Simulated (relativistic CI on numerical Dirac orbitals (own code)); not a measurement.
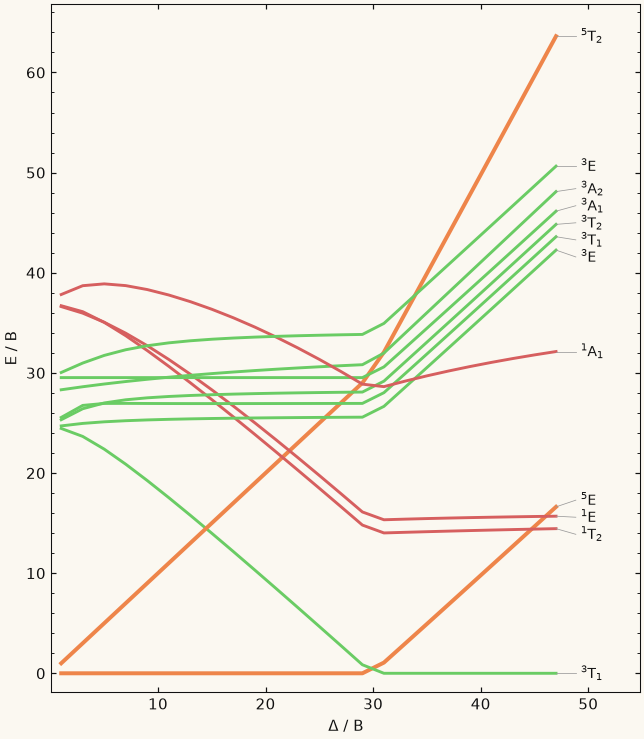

Term energies above the ground term against the cubic field splitting, with B = 910 cm⁻¹, C = 4,670 cm⁻¹. Parametric ligand-field model of a d shell (Racah B and C, crystal field, no spin-orbit coupling), computed by exact diagonalisation. Parity subscripts are left off.

For which dⁿ configuration and site is this Tanabe–Sugano diagram drawn?

d⁴ in an octahedral field (d⁶ in a tetrahedral field gives the same diagram). The ground state changes: ⁵E from Δ/B = 1.00, then ³T₁ from Δ/B = 31.0. This is a change of spin, from S = 2.0 to S = 1.0, between Δ/B = 29.0 and Δ/B = 31.0. At Δ/B = 19.0 the lowest spin-allowed transitions from ⁵E go to ⁵T₂ at 17,300 cm⁻¹ (578 nm).
